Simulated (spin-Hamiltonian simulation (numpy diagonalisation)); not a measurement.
# EPR spectrum of Tl²⁺

The curve is the simulated first-derivative EPR signal of Tl²⁺ (an ion with a single 6s electron) in a powder at 9.5 GHz. The parameters are chosen ones, not those of a real sample.

Parameters: spin S = 1/2; g = 1.9953; A(²⁰⁵Tl) = 120200, 120600 and 121000 MHz along x, y and z; line width 20 mT from peak to peak.

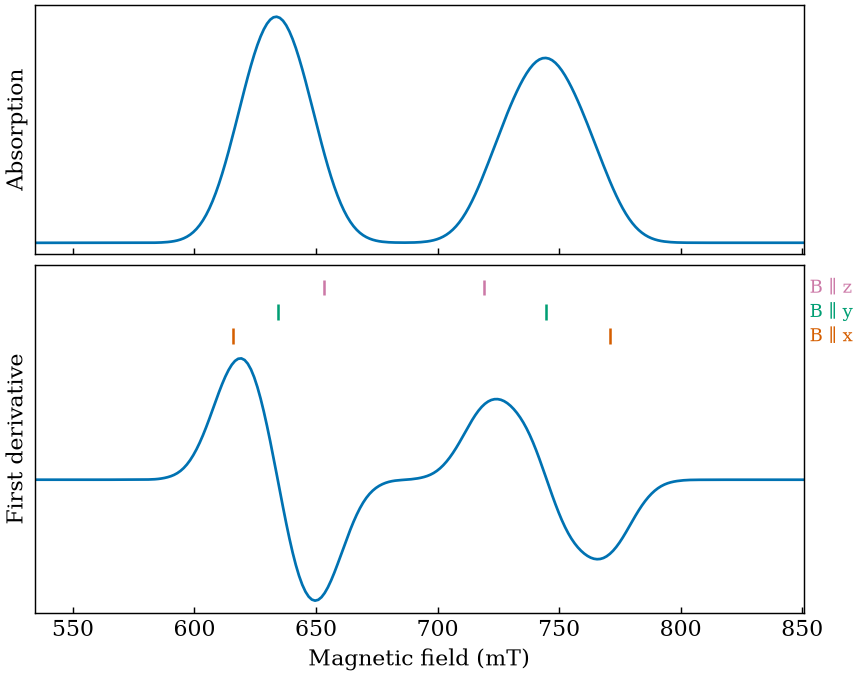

The marks above the curve show where single crystallites absorb with the field along the named axis, the nucleus included. The hyperfine coupling to ²⁰⁵Tl, 121 GHz, is larger than the microwave quantum of 9.5 GHz, so its lines don't lie evenly about the field of 340.2 mT that g alone would give. Within the plot the strongest are computed at 653.1 and 719.1 mT for a field along z. Natural thallium also holds ²⁰³Tl, with the same spin and nearly the same coupling.
